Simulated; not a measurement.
# Li(110) / 5.0 Å vacuum / Li(110): how fine must the k-mesh be?

How does the current of Li(110) / 5.0 Å vacuum / Li(110) move with the k-mesh?

Main program and level: unnamed code; plane-wave DFT, PBE, PAW files; density and current solved under bias between two reservoirs (Landauer), atoms on ideal sites.

### Step 1. The structure

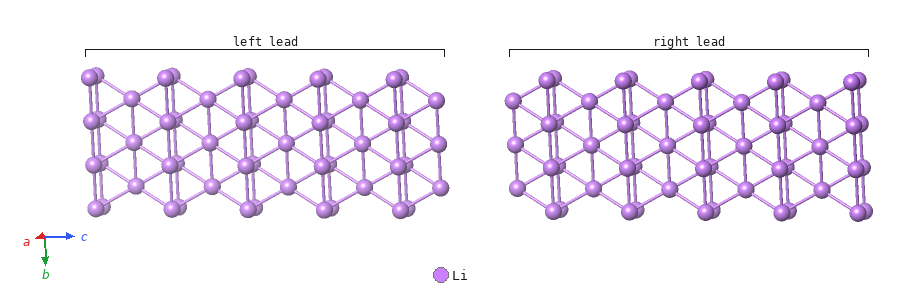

The cell as given, from the side, with the c axis across the page (lithium purple). 1×3×1 cells are drawn. Some periodic images of atoms are drawn too.

The cell holds 20 atoms: 20 Li. Cell: a = 3.040 Å, b = 3.040 Å, c = 63.675 Å, α = 90.0°, β = 90.0°, γ = 109.5°. It derives from Li. Regions: left lead, 10 atoms (10 Li); right lead, 10 atoms (10 Li). Vacuum lies along c.

### Step 2. Transmission mesh of span 12 Å

This rung takes 4×4 points for the density and 6×6 for the transmission; the ladder names a rung by the width, 12 Å, that the transmission's count times the spacing of lattice rows has to reach. The coarsest rung comes first, to see how wrong a quick look can be.

 

File input.yaml:

```yaml
crystal:
  lattice:
    - [1.755, -2.481944802, 0.0]
    - [1.755, 2.481944802, 0.0]
    - [0.0, 0.0, 63.6750064354]
  atoms:
    - { symbol: Li, position: [0.0, 0.0, 0.1099332437] }
    - { symbol: Li, position: [0.5, 0.5, 0.1489115641] }
    - { symbol: Li, position: [0.0, 0.0, 0.1878898845] }
    - { symbol: Li, position: [0.5, 0.5, 0.2268682049] }
    - { symbol: Li, position: [0.0, 0.0, 0.2658465253] }
    - { symbol: Li, position: [0.5, 0.5, 0.3048248457] }
    - { symbol: Li, position: [0.0, 0.0, 0.3438031661] }
    - { symbol: Li, position: [0.5, 0.5, 0.3827814865] }
    - { symbol: Li, position: [0.0, 0.0, 0.4217598069] }
    - { symbol: Li, position: [0.5, 0.5, 0.4607381273] }
    - { symbol: Li, position: [0.5, 0.5, 0.5392618727] }
    - { symbol: Li, position: [0.0, 0.0, 0.5782401931] }
    - { symbol: Li, position: [0.5, 0.5, 0.6172185135] }
    - { symbol: Li, position: [0.0, 0.0, 0.6561968339] }
    - { symbol: Li, position: [0.5, 0.5, 0.6951751543] }
    - { symbol: Li, position: [0.0, 0.0, 0.7341534747] }
    - { symbol: Li, position: [0.5, 0.5, 0.7731317951] }
    - { symbol: Li, position: [0.0, 0.0, 0.8121101155] }
    - { symbol: Li, position: [0.5, 0.5, 0.8510884359] }
    - { symbol: Li, position: [0.0, 0.0, 0.8900667563] }
kpoints:
  mp_grid: { grid: [4, 4, 1] }
hamiltonian:
  xc: pbe
scf:
  occupations: { method: fermi_dirac, width: 0.1 }
  max_iter: 80
output:
  current_voltage:
    leads: [[4, 6], [14, 16]]
    bias: [0.5]
    kmesh: [6, 6]
    de: 0.036
    electrode_ends: [9, 10]
  write_potential: true
  write_density: true
  volumetric_format: npy
```

Launch:

```sh
$ dft run input.yaml --threads 8 --pin off --max-ram 14336MiB --backend cpu --events-out ev --progress --plain --runs-dir out
```

Numbers of over 12 decimals in the logs are rounded to 6 here.

The log of the run:

```text
Engine: dft, aarch64-unknown-linux-gnu
Pseudopotentials: kind: paw
Pseudopotential: Li, paw, valence charge 3, recommended cutoff 420 eV (normal), Li.paw
Functional definition: PBE
  parameter kappa = 0.804
  parameter beta = 0.066725
  exchange = pbe_x(kappa = kappa, mu = beta*pi^2/3)
  correlation = pbe_c(beta = beta)
Crystal: 20 atoms, lattice volume = 554.713 Å³
Basis set: ecut = 420 eV, 10753 PW (Γ)
Bands: 50, of which v1, the nominal top of the filled ones, is band 30 counted from 1 (29 counted from 0)
Symmetry: 8 space group operations
Space group: Cmmm (ITA 65), of the structure as read, at distance tolerance 8.2e-5 Å
k-points: 7 of 16
Non-local potential: Li, projectors of the file, l = 0: 3, l = 1: 2, l = 2: 1
PAW form: soft (Blöchl's): semilocal exchange-correlation on the pseudo side does not see the compensation charge
PAW one-centre angular grid: Li, 110 points (default); XC on 64 Gauss nodes
Initial density: superposition of atomic densities (neutral atoms: chi_scale 0, normalization atom), corrected by the library's trained network
Initial wavefunctions: pseudopotential atomic-orbital guess
Functional: x = pbe(κ = 0.804, μ = 0.219515), c = pbe(β = 0.066725)
SCF iter   1: F=—  HF=-4092.070085 eV  |F-HF|=—  |Δ(HF+E_count)|=         —  Δρ=1.86e-3  dr2=1.45e0  ethr=1.77e-3  ⟨swp⟩=14.9  Hψ=2430  notcnv=0  defer=5
preconditioner: auto → LDOS  [metal: Δε(μ)=0.011 eV  Ē_g=3.624 eV  σ=0.100 eV  W_gap=0.03  n_scr=38 (ndim 8)  ℏωp=7.1 eV  f_vac=0.155  D(μ)=17.11/eV (n_scr^D=114)  β→1.0]
SCF iter   2: F=—  HF=-4092.049790 eV  |F-HF|=—  |Δ(HF+E_count)|=   2.03e-2  Δρ=7.74e-4  dr2=4.65e-2  ethr=1.77e-3  ⟨swp⟩=1.4  Hψ=417  notcnv=0  defer=6
SCF iter   3: F=—  HF=-4092.050467 eV  |F-HF|=—  |Δ(HF+E_count)|=   6.77e-4  Δρ=3.08e-4  dr2=3.45e-3  ethr=7.75e-5  ⟨swp⟩=1.4  Hψ=350  notcnv=0  defer=9
SCF iter   4: F=—  HF=-4092.050478 eV  |F-HF|=—  |Δ(HF+E_count)|=   1.05e-5  Δρ=1.12e-4  dr2=6.88e-4  ethr=5.75e-6  ⟨swp⟩=1.7  Hψ=356  notcnv=0  defer=9
SCF iter   5: F=—  HF=-4092.050482 eV  |F-HF|=—  |Δ(HF+E_count)|=   4.14e-6  Δρ=2.45e-5  dr2=2.88e-5  ethr=1.15e-6  ⟨swp⟩=1.4  Hψ=346  notcnv=0  defer=9
SCF iter   6: F=—  HF=-4092.050494 eV  |F-HF|=—  |Δ(HF+E_count)|=   1.25e-5  Δρ=6.19e-6  dr2=2.96e-6  ethr=4.79e-8  ⟨swp⟩=1.7  Hψ=382  notcnv=0  defer=8
SCF iter   7: F=—  HF=-4092.050494 eV  |F-HF|=—  |Δ(HF+E_count)|=   1.07e-7  Δρ=2.44e-6  dr2=1.31e-7  ethr=4.93e-9  ⟨swp⟩=1.6  Hψ=340  notcnv=0  defer=8
SCF iter   8: F=-4092.050494 eV  HF=-4092.050494 eV  |F-HF|=1.00e-8  |Δ(HF+E_count)|=   2.80e-8  Δρ=5.00e-7  dr2=9.96e-9  ethr=1.67e-10  ⟨swp⟩=17.0  Hψ=1112  notcnv=0
SCF 1 converged in 8 iterations: F = -4092.050494 eV  dr2 = 9.96e-9
  greatest PAW one-centre occupation: 1.000 electrons in one spin orbital (limit 2), on the Li atom at site 19 (counted from 0), in its partial waves of l = 0
bias +0 V, iteration  1: dr2 4.46e-3 eV, mean Fermi level 0.0042 eV
bias +0 V, iteration  2: dr2 2.51e-5 eV, mean Fermi level 0.0053 eV
bias +0 V, iteration  3: dr2 6.18e-6 eV, mean Fermi level 0.0059 eV
bias +0 V, iteration  4: dr2 2.26e-6 eV, mean Fermi level 0.0061 eV
bias +0 V, iteration  5: dr2 1.46e-7 eV, mean Fermi level 0.0063 eV
bias +0 V, iteration  6: dr2 4.74e-9 eV, mean Fermi level 0.0063 eV
bias +0.5 V, iteration  1: dr2 2.47e2 eV, mean Fermi level -0.0216 eV
bias +0.5 V, iteration  2: dr2 5.15e0 eV, mean Fermi level 0.0037 eV
bias +0.5 V, iteration  3: dr2 3.62e-1 eV, mean Fermi level 0.0076 eV
bias +0.5 V, iteration  4: dr2 1.02e-2 eV, mean Fermi level 0.0063 eV
bias +0.5 V, iteration  5: dr2 5.21e-3 eV, mean Fermi level 0.0059 eV
bias +0.5 V, iteration  6: dr2 3.17e-4 eV, mean Fermi level 0.0059 eV
bias +0.5 V, iteration  7: dr2 2.48e-5 eV, mean Fermi level 0.0058 eV
bias +0.5 V, iteration  8: dr2 5.03e-6 eV, mean Fermi level 0.0057 eV
bias +0.5 V, iteration  9: dr2 1.15e-6 eV, mean Fermi level 0.0057 eV
bias +0.5 V, iteration 10: dr2 5.66e-8 eV, mean Fermi level 0.0057 eV
transmission: 48 of 442 steps passed
transmission: 98 of 442 steps passed
[...]
transmission: 442 of 442 steps passed
WARN: The output density's exchange-correlation potential varies sharply where the density is thin. Do not read a vacuum level from v_tot or v_xc, or from such a field of the output density. On a cell that repeats whose density bears no net charge and no dipole along the vacuum's axis use v_es (v_loc + v_h of the components); under efield.dipole_correction with no amplitude use v_es + v_field, which holds any externa [...]
SCF converged after 8 iterations
Free energy (F): -4092.050494 eV
Harris-Foulkes:  -4092.050494 eV  (|F-HF|=1.00e-8)
Internal energy: -4091.492959 eV  (E = F + TS)
E sigma→0 (E₀):  -4091.771727 eV
Entropy (-TS):   -0.557535 eV (-27.877 meV/atom)
Fermi energy:    0.003109 eV
--- Per-component energies (eV) ---
  E_band       = -1894.396269
  E_kinetic    = 419.513138
  E_local      = -13564.578885  (includes V_loc(G=0)·N_el)
  E_nonlocal   = -665.571235
  E_hartree    = 6211.875765
  E_xc         = -198.019225
  E_vxc        = -254.792297  (∫ρ·V_xc dr)
  E_paw        = -420.007318  (= ΣΔE_a)
  E_vpaw       = -252.713936  (= ΣTr[D̂ρ^β])
  E_aug_tail   = 0.000252  (compensation charges beyond the density's cutoff)
  E_ewald      = 4125.294549
  E_smearing   = -0.557535  (= −TS)
  E_closure    = -0.000000  (closes the sum)
  Σ components = -4092.050494   (vs F -4092.050494, Δ=0.00e0)
--- Band table (eV; the first three rows and the last of 7) ---
  k-point 0: bands = [... 26 lower, -2.9179, -2.8930, -2.5532, -2.5161, -2.1172, -2.0592, -1.6093, -1.5130, ... 16 higher]
  k-point 1: bands = [... 26 lower, -2.0499, -2.0274, -1.6857, -1.6524, -1.2470, -1.1955, -0.7298, -0.6461, ... 16 higher]
  k-point 2: bands = [... 26 lower, 0.0385, 0.0435, 0.1022, 0.1124, 0.1130, 0.1248, 0.1835, 0.1960, ... 16 higher]
  k-point 6: bands = [... 26 lower, 0.9735, 0.9898, 1.4218, 1.4445, 1.9663, 1.9979, 2.6099, 2.6531, ... 16 higher]
--- Current–voltage curve ---
  leads      : [4, 6] from 7.00 to 29.34 and [14, 16] from 34.34 to 56.68 Å, reservoirs outside 21.21 and 42.46
  electrodes : end at 29.34 and 34.34 Å
  density    : 88 bands, filled at a thermal energy of 1.000e-1 eV; current at 300 K
  bias (V)   current (A)   every other point   every other energy   edges, levels   drop (V)   electrons moved   misfit (meV)   iterations
        +0      0.0000e0            0.0000e0             0.0000e0        0.0000e0     +0.000            0.00e0           19.6   6
      +0.5     9.1830e-6           5.6161e-6            9.1831e-6      8.5311e-12     +0.459           5.96e-3           22.2   10
  At 0 V the conductance is 1.9807e-5 S, 2.2736e14 S/m².
```

Wall time 36 s (8 threads of Arm Neoverse V1, shared host); peak memory 2.1 GiB; 4 min of CPU time.

Reading the cycles: dr2 is the Hartree energy of the density residual (eV), the measure of convergence; HF is the Harris–Foulkes estimate of the energy, which meets the free energy F at convergence.

The run finished; it serves as a test, and its numbers are not taken as the result.

### Step 3. Transmission mesh of span 25 Å

This rung takes 7×7 points for the density and 10×10 for the transmission; the ladder names a rung by the width, 25 Å, that the transmission's count times the spacing of lattice rows has to reach.

1

input.yaml: that of step 2 with these lines changed.

```diff
@@ -27,3 +27,3 @@
 kpoints:
-  mp_grid: { grid: [4, 4, 1] }
+  mp_grid: { grid: [7, 7, 1] }
 hamiltonian:
@@ -37,3 +37,3 @@
     bias: [0.5]
-    kmesh: [6, 6]
+    kmesh: [10, 10]
     de: 0.036
```

The log of the run:

```text
[...]
Crystal: 20 atoms, lattice volume = 554.713 Å³
Basis set: ecut = 420 eV, 10753 PW (Γ)
Bands: 50, of which v1, the nominal top of the filled ones, is band 30 counted from 1 (29 counted from 0)
Symmetry: 8 space group operations
[...]
k-points: 16 of 49
[...]
SCF iter   1: F=—  HF=-4092.922704 eV  |F-HF|=—  |Δ(HF+E_count)|=         —  Δρ=7.74e-4  dr2=3.98e-1  ethr=1.77e-3  ⟨swp⟩=13.2  Hψ=5284  notcnv=0  defer=10
[...]
SCF iter   6: F=-4092.920863 eV  HF=-4092.920863 eV  |F-HF|=2.83e-9  |Δ(HF+E_count)|=   1.05e-7  Δρ=1.40e-6  dr2=3.34e-8  ethr=1.67e-10  ⟨swp⟩=18.0  Hψ=3323  notcnv=0
SCF 1 converged in 6 iterations: F = -4092.920863 eV  dr2 = 3.34e-8
[...]
bias +0 V, iteration  1: dr2 1.29e-2 eV, mean Fermi level -0.0012 eV
bias +0 V, iteration  2: dr2 3.31e-5 eV, mean Fermi level 0.0011 eV
bias +0 V, iteration  3: dr2 2.47e-6 eV, mean Fermi level 0.0015 eV
bias +0 V, iteration  4: dr2 2.72e-7 eV, mean Fermi level 0.0017 eV
bias +0 V, iteration  5: dr2 3.49e-8 eV, mean Fermi level 0.0019 eV
bias +0.5 V, iteration  1: dr2 7.91e1 eV, mean Fermi level -0.0125 eV
bias +0.5 V, iteration  2: dr2 1.05e0 eV, mean Fermi level -0.0072 eV
bias +0.5 V, iteration  3: dr2 2.28e-3 eV, mean Fermi level -0.0011 eV
bias +0.5 V, iteration  4: dr2 3.25e-5 eV, mean Fermi level -0.0018 eV
bias +0.5 V, iteration  5: dr2 4.05e-6 eV, mean Fermi level -0.0015 eV
bias +0.5 V, iteration  6: dr2 9.71e-7 eV, mean Fermi level -0.0015 eV
bias +0.5 V, iteration  7: dr2 5.61e-8 eV, mean Fermi level -0.0015 eV
transmission: 116 of 1054 steps passed
transmission: 218 of 1054 steps passed
[...]
transmission: 1054 of 1054 steps passed
[...]
SCF converged after 6 iterations
Free energy (F): -4092.920863 eV
[...]
Internal energy: -4092.597994 eV  (E = F + TS)
E sigma→0 (E₀):  -4092.759428 eV
Entropy (-TS):   -0.322869 eV (-16.143 meV/atom)
Fermi energy:    0.002789 eV
[...]
--- Band table (eV; the first three rows and the last of 16) ---
  k-point 0: bands = [... 26 lower, -2.8874, -2.8637, -2.5327, -2.4943, -2.1065, -2.0459, -1.6108, -1.5154, ... 16 higher]
  k-point 1: bands = [... 26 lower, -2.6024, -2.5795, -2.2464, -2.2092, -1.8174, -1.7589, -1.3163, -1.2244, ... 16 higher]
  k-point 2: bands = [... 26 lower, -1.7583, -1.7377, -1.4062, -1.3731, -0.9797, -0.9285, -0.4772, -0.3981, ... 16 higher]
  k-point 15: bands = [... 26 lower, 0.4255, 0.4429, 0.8300, 0.8568, 1.3193, 1.3589, 1.8930, 1.9508, ... 16 higher]
--- Current–voltage curve ---
[...]
electrodes : end at 29.34 and 34.34 Å
  density    : 91 bands, filled at a thermal energy of 1.000e-1 eV; current at 300 K
[...]
At 0 V the conductance is 1.8553e-5 S, 2.1297e14 S/m².
```

Wall time 81 s (8 threads); peak memory 2.9 GiB; 8.8 min of CPU time.

The run finished; it serves as a test, and its numbers are not taken as the result.

### Step 4. Transmission mesh of span 50 Å

This rung takes 7×7 points for the density and 18×18 for the transmission; the ladder names a rung by the width, 50 Å, that the transmission's count times the spacing of lattice rows has to reach.

t

input.yaml: that of step 3 with these lines changed.

```diff
@@ -37,3 +37,3 @@
     bias: [0.5]
-    kmesh: [10, 10]
+    kmesh: [18, 18]
     de: 0.036
```

The log of the run:

```text
[...]
Crystal: 20 atoms, lattice volume = 554.713 Å³
Basis set: ecut = 420 eV, 10753 PW (Γ)
Bands: 50, of which v1, the nominal top of the filled ones, is band 30 counted from 1 (29 counted from 0)
Symmetry: 8 space group operations
[...]
k-points: 16 of 49
[...]
SCF iter   1: F=—  HF=-4092.922704 eV  |F-HF|=—  |Δ(HF+E_count)|=         —  Δρ=7.74e-4  dr2=3.98e-1  ethr=1.77e-3  ⟨swp⟩=13.2  Hψ=5284  notcnv=0  defer=10
[...]
SCF iter   6: F=-4092.920863 eV  HF=-4092.920863 eV  |F-HF|=2.83e-9  |Δ(HF+E_count)|=   1.05e-7  Δρ=1.40e-6  dr2=3.34e-8  ethr=1.67e-10  ⟨swp⟩=18.0  Hψ=3323  notcnv=0
SCF 1 converged in 6 iterations: F = -4092.920863 eV  dr2 = 3.34e-8
[...]
bias +0 V, iteration  1: dr2 1.29e-2 eV, mean Fermi level -0.0012 eV
bias +0 V, iteration  2: dr2 3.31e-5 eV, mean Fermi level 0.0011 eV
bias +0 V, iteration  3: dr2 2.47e-6 eV, mean Fermi level 0.0015 eV
bias +0 V, iteration  4: dr2 2.72e-7 eV, mean Fermi level 0.0017 eV
bias +0 V, iteration  5: dr2 3.49e-8 eV, mean Fermi level 0.0019 eV
bias +0.5 V, iteration  1: dr2 7.91e1 eV, mean Fermi level -0.0125 eV
bias +0.5 V, iteration  2: dr2 1.05e0 eV, mean Fermi level -0.0072 eV
bias +0.5 V, iteration  3: dr2 2.28e-3 eV, mean Fermi level -0.0011 eV
bias +0.5 V, iteration  4: dr2 3.25e-5 eV, mean Fermi level -0.0018 eV
bias +0.5 V, iteration  5: dr2 4.05e-6 eV, mean Fermi level -0.0015 eV
bias +0.5 V, iteration  6: dr2 9.71e-7 eV, mean Fermi level -0.0015 eV
bias +0.5 V, iteration  7: dr2 5.61e-8 eV, mean Fermi level -0.0015 eV
transmission: 320 of 3094 steps passed
transmission: 626 of 3094 steps passed
[...]
transmission: 3094 of 3094 steps passed
[...]
SCF converged after 6 iterations
Free energy (F): -4092.920863 eV
[...]
Internal energy: -4092.597994 eV  (E = F + TS)
E sigma→0 (E₀):  -4092.759428 eV
Entropy (-TS):   -0.322869 eV (-16.143 meV/atom)
Fermi energy:    0.002789 eV
[...]
--- Band table (eV; the first three rows and the last of 16) ---
  k-point 0: bands = [... 26 lower, -2.8874, -2.8637, -2.5327, -2.4943, -2.1065, -2.0459, -1.6108, -1.5154, ... 16 higher]
  k-point 1: bands = [... 26 lower, -2.6024, -2.5795, -2.2464, -2.2092, -1.8174, -1.7589, -1.3163, -1.2244, ... 16 higher]
  k-point 2: bands = [... 26 lower, -1.7583, -1.7377, -1.4062, -1.3731, -0.9797, -0.9285, -0.4772, -0.3981, ... 16 higher]
  k-point 15: bands = [... 26 lower, 0.4255, 0.4429, 0.8300, 0.8568, 1.3193, 1.3589, 1.8930, 1.9508, ... 16 higher]
--- Current–voltage curve ---
[...]
electrodes : end at 29.34 and 34.34 Å
  density    : 91 bands, filled at a thermal energy of 1.000e-1 eV; current at 300 K
[...]
At 0 V the conductance is 1.8570e-5 S, 2.1317e14 S/m².
```

Elapsed: 2.5 min, on 8 threads; peak memory 2.9 GiB.

This step gave:

```yaml
free_energy: -4092.9209 eV
energy_at_zero_smearing: -4092.7594 eV
fermi_energy: 0.002789 eV
conductance_at_0_v: 2.13e14 S/m²
conductance_at_0_v_per_cell: 0.2397 G₀
current_at_0p5_v: 8.80e-6 A
voltage_drop_at_0p5_v: 0.4059 V
cell_area: 8.712 Å²
i_v_at_the_lowest_positive_bias_per_cell: 0.2271 G₀
```

Cell area 8.712 Å². The current through one cell, I by bias:

```
bias (V)  current through one cell, I (μA)
   0.000                                 0
   0.500                              8.80
```

Curves for up to five of the biases; the window between the two Fermi levels is ±V/2. The transmission per spin, zone mean by energy, zero at the mean Fermi level; read off at these points:

```
energy (eV)    0 V  0.5 V
     -0.540      -  0.140
     -0.468      -  0.153
     -0.360      -  0.171
     -0.288  0.188  0.184
     -0.216  0.202  0.198
     -0.108  0.221  0.217
     -0.036  0.235  0.230
      0.000  0.240  0.235
      0.036  0.245  0.239
      0.108  0.256  0.242
      0.216  0.267  0.244
      0.288  0.268  0.237
      0.360      -  0.242
      0.468      -  0.246
      0.540      -  0.240
```

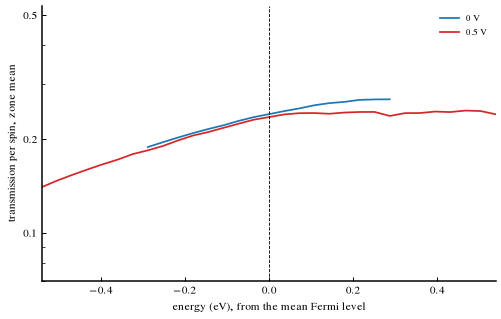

Transmission per spin, zone mean against energy.

Table of open channels of the leads at 0 V, zone mean by energy, zero at the Fermi level:

```
energy (eV)  channels left  channels right
     -0.288          0.781           0.781
     -0.252          0.793           0.793
     -0.216          0.806           0.806
     -0.180          0.806           0.806
     -0.144          0.806           0.806
     -0.108          0.806           0.806
     -0.072          0.836           0.836
     -0.036          0.836           0.836
      0.000          0.849           0.849
      0.036          0.836           0.836
      0.072          0.861           0.861
      0.108          0.873           0.873
      0.144          0.873           0.873
      0.180          0.873           0.873
      0.216          0.898           0.898
      0.252          0.898           0.898
      0.288          0.898           0.898
```

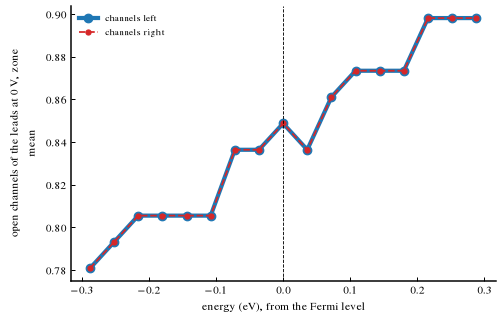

Open channels of the leads at 0 V, zone mean against energy.

Hartree potential energy less that at 0 V, planar mean, 0.5 V against z:

```
z (Å)  Hartree potential energy less that at 0 V, planar mean, 0.5 V (eV)
    0                                                            -0.00175
    5                                                               0.235
   10                                                               0.243
   15                                                               0.217
   20                                                               0.209
   25                                                               0.214
   30                                                               0.206
   35                                                              -0.209
   40                                                              -0.208
   45                                                              -0.213
   50                                                              -0.239
   55                                                              -0.252
   60                                                              -0.187
```

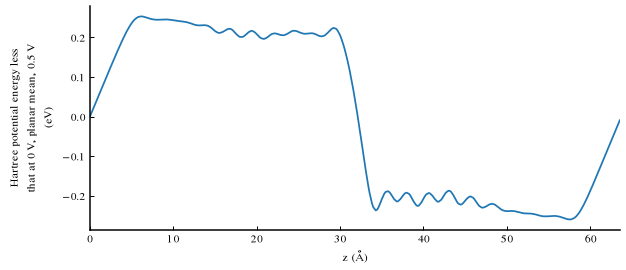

Hartree potential energy less that at 0 V, planar mean, 0.5 V, plotted against z.

The biased cycles converged, and the potential of a lead differs from one period to the next by at most 28 meV, within some hundredths of an eV as wanted.

(Part 1 of 2 ends here.)

[Logs are printed without paths, hosts, clocks, repeated set-up lines and the standing remarks that a program may print on its own settings, such as how far it seeks lower states.]

[Hosts, paths, dates, database ids (printed as entryN), source tags and the programs' standing remarks are cut or masked in the printed files.]
